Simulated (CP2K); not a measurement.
# 5-formylpyrimidine: bond lengths and angles

5-formylpyrimidine (C₅H₄N₂O), its geometry optimised with PBE in CP2K. Hydrogen atoms carry no label.

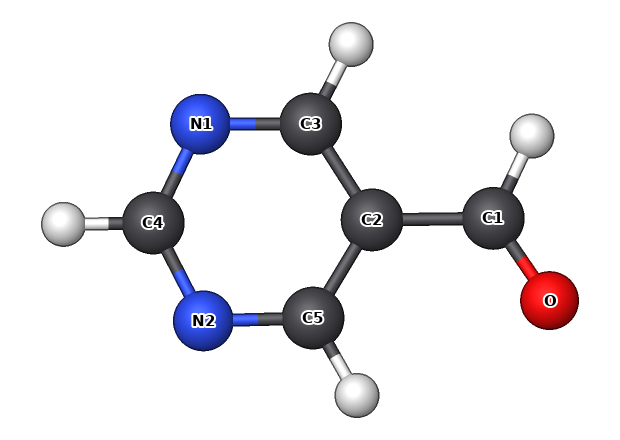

All atoms other than hydrogen lie in one plane, to within 0.01 Å. Among the bonds without hydrogen the shortest is an O–C bond with 1.224 Å, the longest a C–C bond with 1.476 Å.

| bond | length (Å) |
| --- | --- |
| O–C1 | 1.224 |
| C1–C2 | 1.476 |
| C2–C3 | 1.398 |
| C2–C5 | 1.404 |
| C3–N1 | 1.341 |
| N1–C4 | 1.344 |
| C4–N2 | 1.351 |
| N2–C5 | 1.337 |

| angle | degrees |
| --- | --- |
| O–C1–C2 | 123.4 |
| C1–C2–C3 | 121.7 |
| C1–C2–C5 | 121.5 |
| C3–C2–C5 | 116.8 |
| C2–C3–N1 | 122.4 |
| C3–N1–C4 | 115.3 |
| N1–C4–N2 | 127.8 |
| C4–N2–C5 | 115.4 |
| C2–C5–N2 | 122.3 |

Measured cost: 3.2 min on 2 threads of Arm Neoverse V2, shared host (CP2K, relaxation, PBE, C5H4N2O, 12 atoms, basis TZV2P-MOLOPT).
